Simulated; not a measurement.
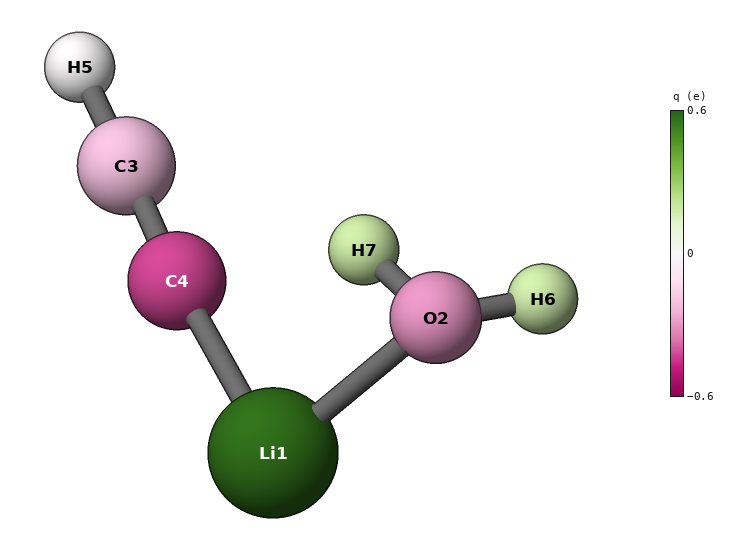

Atoms are coloured by their Mulliken charges. The computed structure is the end point of a PBE-D4/def2-SVP optimisation. No frequency run is at hand to confirm it as a minimum. Method: RKS PBE-D4/def2-SVP.

### Which atom carries the highest charge (most positive or least negative)?

Li1 (0.57 e).

### And the lowest?

C4 (−0.42 e).

List the Mulliken charges.

```csv
atom,value (e)
Li1,0.57
O2,−0.30
C3,−0.21
C4,−0.42
H5,−0.01
H6,0.18
H7,0.18
```

Mulliken values depend strongly on the basis set and can even reverse the polarity of a bond.

Cost: the run behind this (7 atoms in its input) took 39 s (wall time) on 2 threads of Arm Neoverse V2. The host was shared, and the program was a development build.
